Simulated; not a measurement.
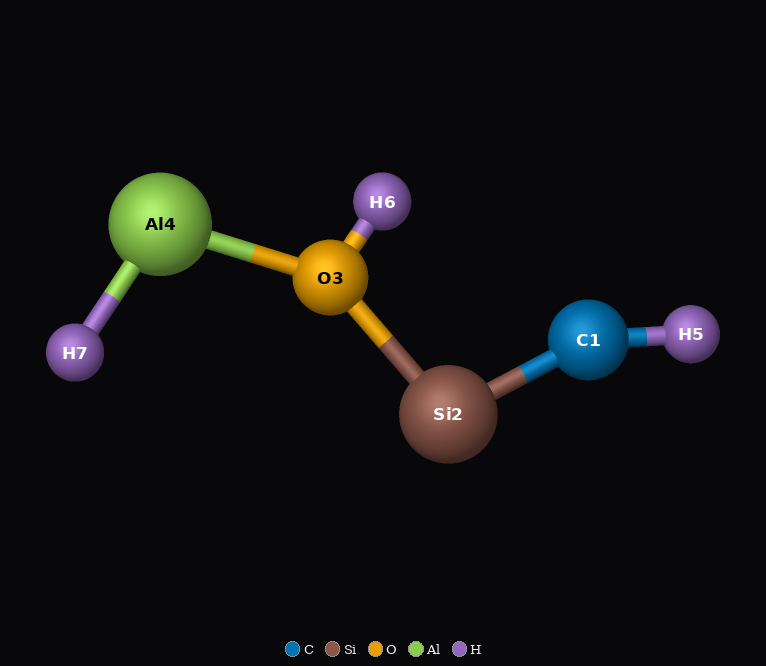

Numbered structure. The computed structure is the end point of a PBE0-D4/def2-TZVP optimisation. No frequency run is at hand to confirm it as a minimum.

What are the angles Si2–C1–H5, C1–Si2–O3, Si2–O3–Al4, Si2–O3–H6, Al4–O3–H6, O3–Al4–H7?

```
     angle  degrees
 Si2–C1–H5    155.7
 C1–Si2–O3    102.8
Si2–O3–Al4    147.6
 Si2–O3–H6    104.3
 Al4–O3–H6    108.1
 O3–Al4–H7    107.4
```

Cost: the PBE0-D4/def2-TZVP run behind this (7 atoms in its input) took 31 s of wall time on 2 threads of Arm Neoverse V2. The host was shared, so the time is rough. The program was a development build.
